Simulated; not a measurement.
## Electronic structure of GeH2O···HF in real space

The calculation's input:

```
crystal:
  periodic: [false, false, false]
  atoms:
    - { symbol: Ge, position_ang: [0.036692, -0.076918, -0.897934] }
    - { symbol: F, position_ang: [1.358388, -0.066023, 1.647902] }
    - { symbol: H, position_ang: [2.007211, 0.127479, 1.005077] }
    - { symbol: O, position_ang: [-0.989296, 1.373755, -0.789632] }
    - { symbol: H, position_ang: [-1.895098, 1.175658, -0.482] }
    - { symbol: H, position_ang: [-1.097098, -1.14085, -0.437313] }
basis:
  gaussian: { orbitals: def2-SVP }
hamiltonian:
  xc: lda
relax:
  f_tol: 0.03
  max_steps: 50
output:
  orbitals: {}
```

Command:

```sh
dft run input.yaml --threads 1 --pin off --max-ram 2048MiB --backend cpu --events-out ev --progress --plain --runs-dir out
```

The fields are those of the run's last geometry, not of the input's.

These are results of an electronic-structure code, RKS LDA/def2-SVP, not measurements.

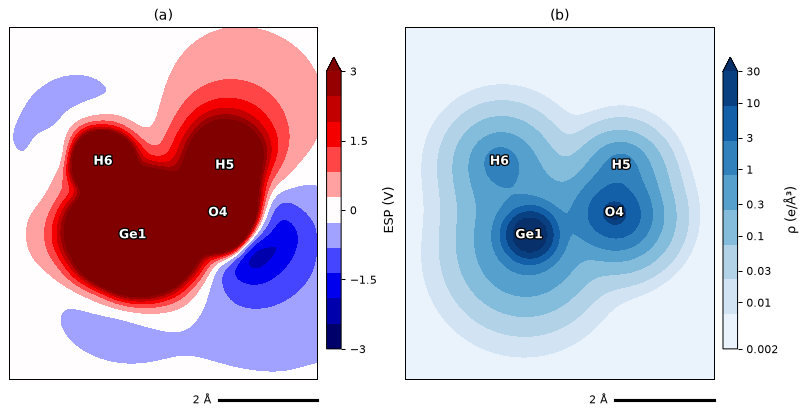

Figure 1. (a) molecular electrostatic potential; (b) total electron density on the plane of atoms O4, Ge1 and H6.

Interpret the plot.

Atoms in the plane: Ge, O and H. Ge–O (1.78 Å): ρ at the midpoint is about 0.94 e/Å³. O–H (0.98 Å): the density is about 3.6 e/Å³ at the midpoint. Ge–H (1.62 Å): ρ is about 0.9 e/Å³ halfway. Outside the dense part of the complex the potential is most negative (−2.1 V) near O4.

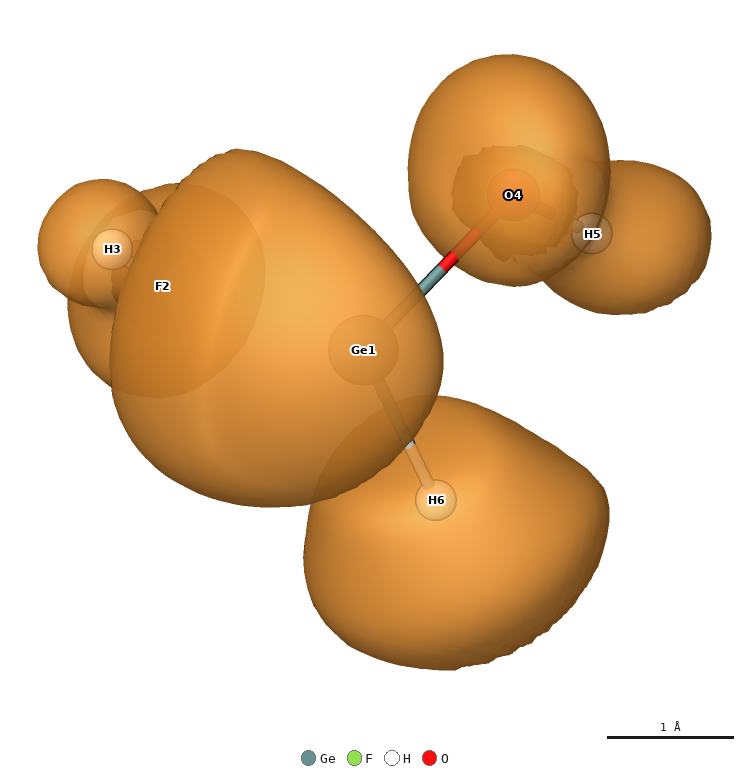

Figure 2. Isosurface of the electron localisation function at 0.75 (orange), seen across its widest extent. Only the valence region is drawn (cores and ρ < 0.01 e/Å³ removed).

Describe the localisation domains.

The ELF exceeds this value in one region around a hydrogen nucleus, one lobe on Ge, pointing away from the bonds (lone pairs), one joined region spread over several atoms (F, H), in which their bonds and any lone pairs are merged and one joined region spread over several atoms (H, O), in which their bonds and any lone pairs are merged. Along the contacts the grid gives the following. Ge1···F2 (2.35 Å): the ELF dips to about 0.15 between them. Ge–O (1.78 Å): the ELF peaks at about 0.85 in the valence shell of O, 0.6 Å from its nucleus, and is about 0.30 at the midpoint.

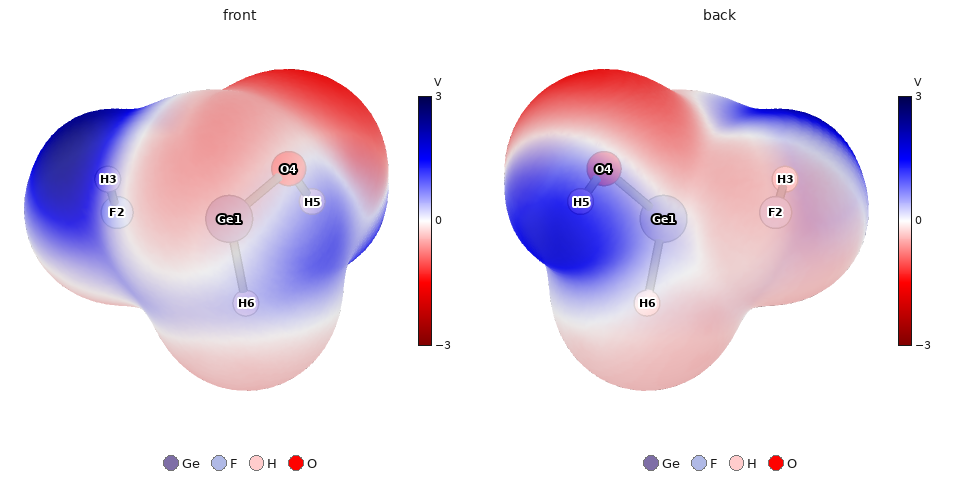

Figure 3. The electrostatic potential painted on the density surface at 0.001 e/bohr³, seen from the front and from behind; red is negative and blue positive.

Where is the surface potential most negative and most positive?

The most negative region (about −1.4 V) lies over O4, the most positive (about +2.5 V) over H3. O4 is a likely acceptor of a hydrogen bond.

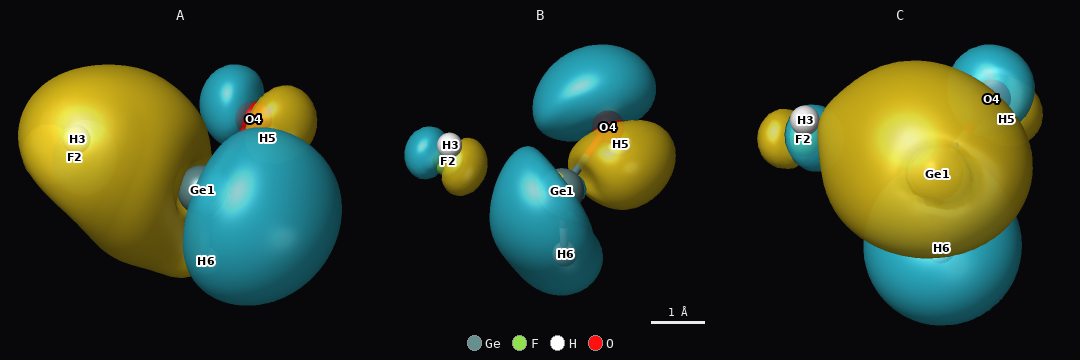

Figure 4. Three frontier orbitals at ±0.08 Å⁻³ᐟ² (yellow and cyan are the two phases), in no order.

Which picture is the HOMO−1, the HOMO and the LUMO?

B is the HOMO−1 (−7.46 eV). Its weight (Hirshfeld) is mainly on O4 (about 70 %) and Ge1 (about 20 %). C is the HOMO (−5.60 eV). Its weight (Hirshfeld) is mainly on Ge1 (about 65 %) and H6 (about 25 %). A is the LUMO (−2.32 eV). It lies mainly on Ge1 (about 65 %), F2 (about 10 %), O4 (about 10 %) and H3 (about 10 %).

What is the HOMO–LUMO gap?

3.28 eV between the orbital energies.

The LDA/def2-SVP relaxation behind this (6 atoms in its input) took 12 s (wall time) on one thread of Arm Neoverse V2, with a peak memory of 0.14 GiB. The host was shared, and the program was a development build.
